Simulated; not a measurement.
## Electronic structure of WSe in real space

The calculation's input:

```
crystal:
  lattice:
    - [0.0, 3.1194900124, 3.1194900124]
    - [3.1194900124, 0.0, 3.1194900124]
    - [3.1194900124, 3.1194900124, 0.0]
  atoms:
    - { symbol: W, position: [0.0, 0.0, 0.0], spin: 3.25 }
    - { symbol: Se, position: [0.25, 0.25, 0.25], spin: -0.37 }
basis:
  ecutwfc: 420
kpoints:
  mp_grid: { grid: [12, 12, 12] }
hamiltonian:
  xc: pbe
  hubbard: { sites: [{ species: W, l: d, u_eff: 6.2 }] }
scf:
  occupations: { method: gaussian, width: 0.1 }
output:
  forces: true
  stress: true
  eigenvalues: true
  populations: true
  write_density: true
  write_potential: true
  elf: true
  volumetric_format: npy
magnetization:
  spin_polarized: true
relax:
  adjacent_minimum: "off"
  f_tol: 0.01
  max_steps: 80
  cell: { stress_tol: 0.05 }
```

Launched as:

```sh
dft run input.yaml --threads 1 --pin off --max-ram 2560MiB --backend cpu --events-out ev --progress --plain --runs-dir out
```

Below, planes, directions and counts refer to the conventional cell (a = 6.25 Å, b = 6.25 Å, c = 6.25 Å, α = 90.00°, β = 90.00°, γ = 90.00°).

Space group F-43m; started from the zinc blende prototype, which need not be the ambient phase; Hubbard U of 6.2 eV on W d only; spin-polarised.

Theory: DFT PBE+U, scalar-relativistic, plane waves, PAW.

The density is the valence pseudo-density of a PAW calculation; it isn't the true density close to the nuclei.

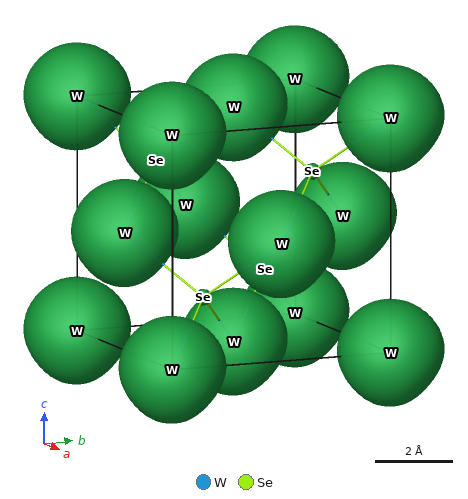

Figure 1. Isosurface of the spin density (up minus down) at +0.1 e/Å³ (green), seen slightly off an axis. Sticks mark near contacts.

### Describe the spin distribution.

The largest spin moments sit on W: +3.0 μB (×4) in one cell of 8 atoms, with smaller moments on other sites: Se (up to −0.34 μB): parallel main moments in this solution. The cell of the calculation (2 atoms) carries 4.0 μB of net spin moment.

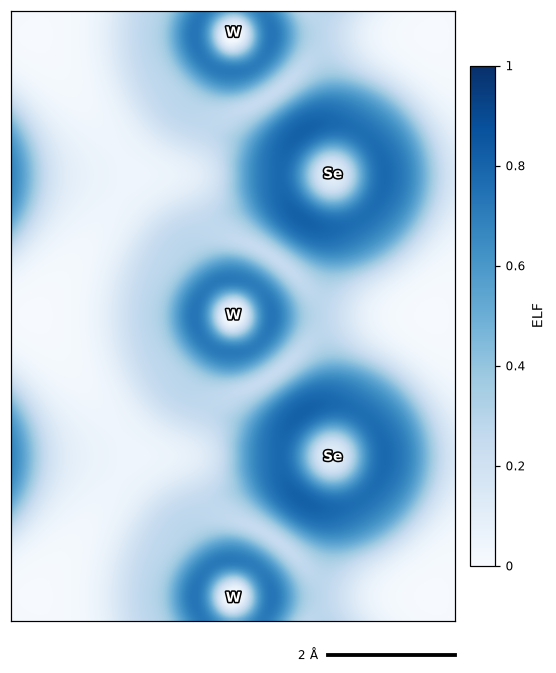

Figure 2. ELF on the (011) plane of the conventional cell.

### Describe what can be read from this map.

- Atoms in the plane: W and Se.
- W–Se (2.70 Å): the ELF is about 0.45 at the midpoint.
- The features right at W lie inside the PAW spheres, where the map follows smoothed inner orbitals and isn't to be read closely.

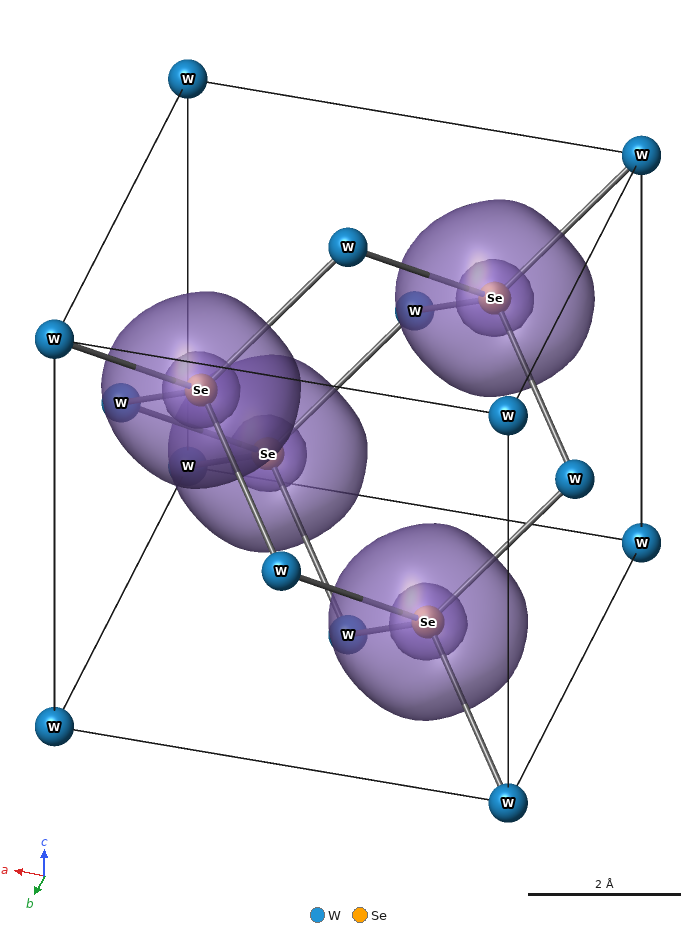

Figure 3. Isosurface of the ELF at 0.6 (purple), seen at an oblique angle. Core shells and regions of very low density are left out. Sticks mark near contacts.

### Identify the bonds, lone pairs and shells in this picture.

At this value the surface marks out four regions wrapped around Se (the valence shell of each), counted in one cell of 8 atoms. Regions shared between cells count once.

### Does the calculation make it a metal, or give it a gap?

It has no gap at the Fermi level in this calculation; for some compounds with open d or f shells that is a failure of the functional, or of the magnetic order tried, and not a property.

The PBE+U cell relaxation behind this (2 atoms in its input) took 2.8 min of wall time on one thread of Intel Xeon Platinum 8259CL (Skylake/Cascade Lake), with a peak memory of 0.62 GiB. The host was shared, and the program was a development build.
